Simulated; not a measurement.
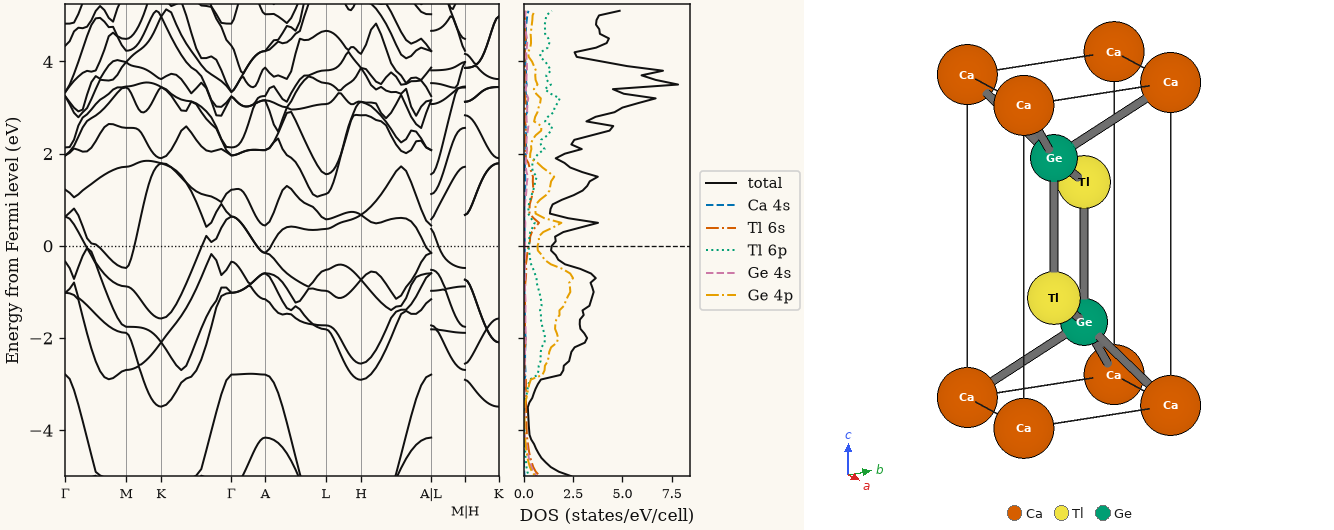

Band structure and density of states, beside the structure. Energies are counted from the Fermi level. The partial curves are projected on Löwdin-orthogonalised atomic shells; they sum to less than the total at higher energies, where shells without a projector contribute.

Calculation on CaTl₂Ge₂, space group P-3m1, 5 atoms in the cell.

Level of theory: DFT PBE, scalar-relativistic, plane waves, PAW, no spin polarisation, 12×12×6 k mesh, 420 eV cutoff.

Does this material conduct, going by its bands?

A metal: 2 bands cross the Fermi level along this path.

On which lines of the path do bands cross the Fermi level?

Bands cross the Fermi level on Γ–M, M–K, K–Γ, Γ–A, A–L, H–A and L–M, and not on L–H and H–K.

The structure is an invented one, so it need not be a known or stable phase. Spin-orbit coupling is left out, which matters for Tl.

The PBE single point behind this (5 atoms in its input) needed 3.7 min on one thread of Intel Xeon Platinum 8259CL (Skylake/Cascade Lake), with a peak memory of 0.99 GiB. The host was shared with other jobs. The program was a development build.
